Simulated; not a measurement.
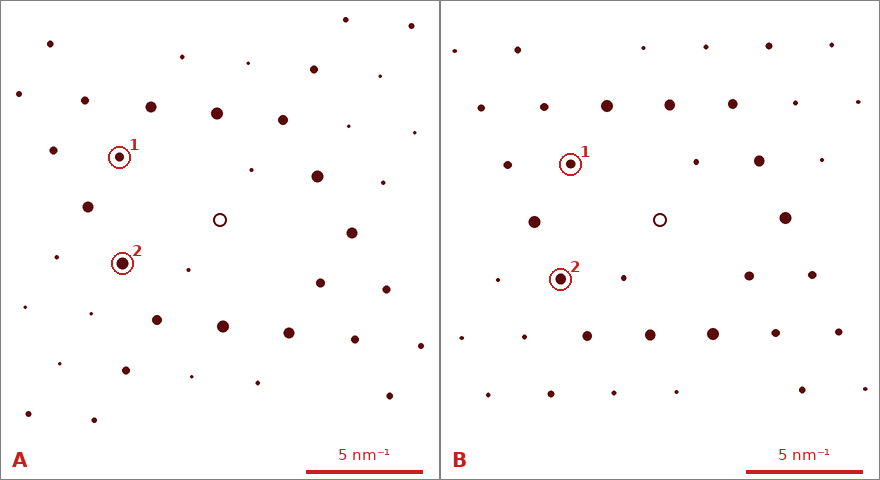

Kinematic electron diffraction patterns (200 kV, B = 0.5 Å², same scale) along [001] of the run's own cell, for the start and the end of one relaxation of Si2C with DFT PBE, scalar-relativistic, plane waves, PAW. k mesh 10×10×10. The start is a generated model structure, and the relaxation ends in the nearest stationary point of its symmetry, not necessarily the ground state. Spot 1 is -1 -1 0 and spot 2 is 1 -2 0 in both.

Start structure:

```
CELL_PARAMETERS angstrom
-2.76821 2.76821 2.25089
2.76821 -2.76821 2.25089
2.76821 2.76821 -2.25089
ATOMIC_POSITIONS crystal
Si 0.17066 0.67066 0.84131
Si 0.67066 0.82934 0.50000
Si 0.82934 0.32934 0.15869
Si 0.32934 0.17066 0.50000
C 0.75000 0.75000 0.00000
C 0.25000 0.25000 0.00000
```

Q: Which pattern belongs to the start structure, and which to the relaxed one?

A: A is the start: its cell gives d(1) = 1.951 Å, d(2) = 2.169 Å and an angle of 56.2°. B is the relaxed structure, with d(1) = 2.195 Å (+12.5 %), d(2) = 2.005 Å (-7.6 %) and 62.8°.

Q: Summarise the relaxation behind the change.

A: The volume changed by -4.4 % to 11.00 Å³ an atom; with the mean shift removed, the atoms moved by up to 0.08 Å relative to the cell; the space group stayed I4/mcm (No. 140); the free energy fell by 370 meV an atom. Relaxed cell: a = 4.445 Å, b = 4.445 Å, c = 4.445 Å, α = 114.93°, β = 114.93°, γ = 99.04°.

Time and hardware: a run of the PBE cell relaxation behind this (6 atoms in its input) took 2.1 min (wall time) on one thread of Arm Neoverse V2, with a peak memory of 0.4 GiB. Launch command: `dft run input.yaml --threads 1 --pin off --max-ram 2560MiB --backend cpu --events-out ev --progress --plain --runs-dir out`. The host was shared, and the program was a development build.
